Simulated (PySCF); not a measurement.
## C2H7BO2S: one change and its effect

System: C2H7BO2S, SMILES COB(O)SC.
Method of run A: GIAO PBE0/6-31G* NMR shielding, non-relativistic, gas phase (PySCF 2.14.0).

The geometry comes from this level: PBE0-D3(BJ)/def2-SVP. Text and figures count atoms from 1; the logs count them from 0 in places.

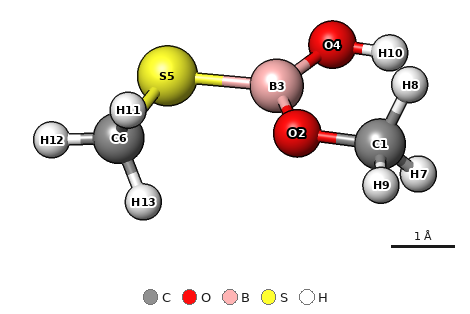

Figure 1. The structure (ball-and-stick view, seen at a tilt; atoms are numbered from 1 in the order of the input). Bond lengths as drawn: B–O 1.36 Å, B–S 1.82 Å, C–H 1.10 to 1.11 Å, C–O 1.40 Å, C–S 1.82 Å and H–O 0.96 Å.

**Input, run A**
```
{"job": {"kind": "nmr", "xc": "PBE0", "basis": "6-31G*", "pop": true}, "charge": 0, "multiplicity": 1}
C     -1.798842     0.783646     0.055698
O     -0.461936     0.372772     0.006695
B     -0.114313    -0.930132    -0.204189
O     -1.001993    -1.946952    -0.381468
S      1.648018    -1.363345    -0.257472
C      2.413059     0.255389     0.041209
H     -2.332427     0.578985    -0.891110
H     -2.351319     0.302124     0.883318
H     -1.824660     1.869652     0.222706
H     -1.923159    -1.672698    -0.375814
H      2.171662     0.628259     1.045334
H      3.499093     0.116352    -0.040960
H      2.083728     0.991088    -0.703858
```

The first line tells a small driver script what to run in PySCF; the rest is the geometry in Å.

Launched with:
```bash
OMP_NUM_THREADS=1 python <driver script> task.json out
```

Hardware: 1 CPU thread, shared host.

**Output (run A)**
```
coarse grid: 11400 points
cycle   1  E = -653.5131215234  dE =  6.787e-01  |g| = 7.816e-01  |ddm| = 3.299e+00
cycle   2  E = -653.4247722860  dE =  8.835e-02  |g| = 1.054e+00  |ddm| = 1.356e+00
cycle   3  E = -653.6310354818  dE = -2.063e-01  |g| = 6.922e-02  |ddm| = 7.887e-01
cycle   4  E = -653.6321575800  dE = -1.122e-03  |g| = 1.907e-02  |ddm| = 9.749e-02
cycle   5  E = -653.6322602950  dE = -1.027e-04  |g| = 5.631e-03  |ddm| = 2.970e-02
cycle   6  E = -653.6322673171  dE = -7.022e-06  |g| = 1.961e-03  |ddm| = 6.715e-03
final grid: 105392 points
cycle   7  E = -653.5706550770  dE = -1.942e-05  |g| = 1.034e-02  |ddm| = 2.344e-02
cycle   8  E = -653.5706410555  dE =  1.402e-05  |g| = 1.328e-02  |ddm| = 1.854e-02
cycle   9  E = -653.5706799647  dE = -3.891e-05  |g| = 9.833e-04  |ddm| = 1.024e-02
cycle  10  E = -653.5706801797  dE = -2.150e-07  |g| = 2.062e-04  |ddm| = 1.063e-03
cycle  11  E = -653.5706801881  dE = -8.456e-09  |g| = 7.795e-05  |ddm| = 2.523e-04
cycle  12  E = -653.5706801895  dE = -1.309e-09  |g| = 2.359e-05  |ddm| = 8.296e-05
cycle  13  E = -653.5706801896  dE = -1.344e-10  |g| = 3.820e-06  |ddm| = 2.792e-05
converged SCF energy = -653.5706801896

GIAO shielding tensors (ppm)
atom      isotropic    diamagn.    paramagn.     s11        s22        s33       span
  0 C      146.959     244.249     -97.290    120.938    128.743    191.195     70.257
  1 O      258.943     392.996    -134.053    160.433    269.602    346.793    186.361
  2 B       83.998     200.852    -116.854     65.534     89.051     97.408     31.874
  3 O      238.853     388.827    -149.974    153.555    250.268    312.736    159.181
  4 S      665.267    1057.889    -392.622    591.103    614.426    790.271    199.168
  5 C      181.840     251.623     -69.783    173.319    177.881    194.320     21.001
  6 H       28.598      29.007      -0.409     24.763     26.327     34.704      9.940
  7 H       28.585      29.049      -0.464     24.775     26.266     34.713      9.937
  8 H       28.330      28.667      -0.337     24.235     26.833     33.921      9.686
  9 H       28.677      29.130      -0.453     21.955     26.488     37.589     15.634
 10 H       30.136      30.794      -0.658     25.153     28.254     37.001     11.848
 11 H       30.609      29.219       1.391     25.351     27.873     38.604     13.253
 12 H       30.098      30.880      -0.781     24.961     28.694     36.639     11.678
```

The input of run B differs as follows (lines with − go, lines with + come):
```diff
-"basis": "6-31G*"
+"basis": "pcSseg-2"
```

What does this change do to the results?

The total energy of run B is 98.9 kcal/mol lower, which measures the change of settings and not a stability. The HOMO goes from −6.52 to −6.74 eV. The LUMO goes from 1.57 to 0.12 eV. The dipole moment goes from 3.90 to 3.58 D. Of all shieldings, the largest change is that of S5, by −51.5 ppm. The SCF takes 14 iterations against 13. The basis functions go from 102 to 321.

**Output (run B)**
```
coarse grid: 11400 points
cycle   1  E = -653.6037411788  dE =  6.575e-01  |g| = 8.271e-01  |ddm| = 2.354e+00
cycle   2  E = -653.4762897461  dE =  1.275e-01  |g| = 1.188e+00  |ddm| = 1.043e+00
cycle   3  E = -653.7254151498  dE = -2.491e-01  |g| = 8.167e-02  |ddm| = 6.391e-01
cycle   4  E = -653.7267028710  dE = -1.288e-03  |g| = 3.136e-02  |ddm| = 8.043e-02
cycle   5  E = -653.7269239976  dE = -2.211e-04  |g| = 7.757e-03  |ddm| = 2.925e-02
cycle   6  E = -653.7269349453  dE = -1.095e-05  |g| = 2.891e-03  |ddm| = 7.274e-03
cycle   7  E = -653.7269367553  dE = -1.810e-06  |g| = 6.126e-04  |ddm| = 2.342e-03
final grid: 105392 points
cycle   8  E = -653.7282673663  dE = -1.122e-04  |g| = 9.275e-03  |ddm| = 4.465e-02
cycle   9  E = -653.7282577815  dE =  9.585e-06  |g| = 1.150e-02  |ddm| = 1.146e-02
cycle  10  E = -653.7282852104  dE = -2.743e-05  |g| = 9.161e-04  |ddm| = 6.630e-03
cycle  11  E = -653.7282853567  dE = -1.463e-07  |g| = 3.529e-04  |ddm| = 8.089e-04
cycle  12  E = -653.7282853811  dE = -2.441e-08  |g| = 9.334e-05  |ddm| = 2.544e-04
cycle  13  E = -653.7282853827  dE = -1.625e-09  |g| = 2.883e-05  |ddm| = 7.236e-05
cycle  14  E = -653.7282853829  dE = -1.521e-10  |g| = 8.086e-06  |ddm| = 1.946e-05
converged SCF energy = -653.7282853829

GIAO shielding tensors (ppm)
atom      isotropic    diamagn.    paramagn.     s11        s22        s33       span
  0 C      133.469     239.869    -106.400    104.673    112.153    183.583     78.910
  1 O      243.943     397.372    -153.430    137.620    254.859    339.349    201.729
  2 B       67.251     197.839    -130.588     47.226     71.086     83.441     36.215
  3 O      227.378     385.094    -157.716    133.548    241.322    307.264    173.716
  4 S      613.768    1056.613    -442.844    529.488    563.219    748.598    219.110
  5 C      170.822     244.433     -73.611    161.395    165.574    185.498     24.103
  6 H       27.798      30.064      -2.266     24.038     25.316     34.039     10.001
  7 H       27.786      30.117      -2.331     24.035     25.277     34.047     10.011
  8 H       27.461      28.696      -1.235     23.362     25.729     33.291      9.929
  9 H       27.633      32.580      -4.946     20.358     25.046     37.497     17.139
 10 H       29.240      31.019      -1.778     24.232     27.120     36.369     12.138
 11 H       29.684      28.189       1.495     24.275     27.155     37.623     13.348
 12 H       29.174      31.212      -2.037     24.095     27.472     35.956     11.861
```

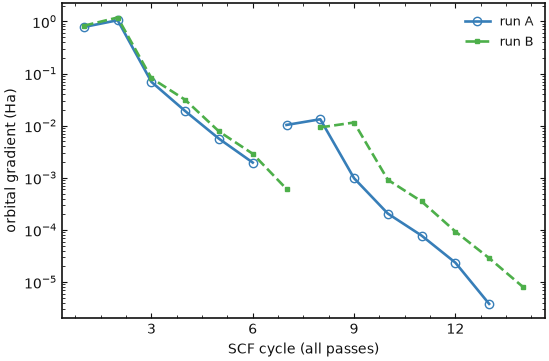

Figure 2. Convergence of the two runs: orbital gradient against the SCF cycle. A break in a curve parts two SCF passes (coarse and final grid). Run A takes 13 cycles in all, and run B takes 14.

**The two runs side by side**

| quantity | run A | run B |
| --- | --- | --- |
| outcome | converged | converged |
| total energy (hartree) | −653.570680 | −653.728285 |
| HOMO (eV) | −6.52 | −6.74 |
| LUMO (eV) | 1.57 | 0.12 |
| dipole moment (D) | 3.90 | 3.58 |
| shielding of C1 (ppm) | 147.0 | 133.5 |
| shielding of O2 (ppm) | 258.9 | 243.9 |
| shielding of B3 (ppm) | 84.0 | 67.3 |
| shielding of O4 (ppm) | 238.9 | 227.4 |
| shielding of S5 (ppm) | 665.3 | 613.8 |
| shielding of C6 (ppm) | 181.8 | 170.8 |
| shielding of H10 (ppm) | 28.7 | 27.6 |
| SCF iterations | 13 | 14 |
| basis functions | 102 | 321 |
| wall time (shared host) | 15 s | 80 s |

Hardware for the timed runs behind this: one thread of Arm Neoverse N1. The machines were shared with other jobs.
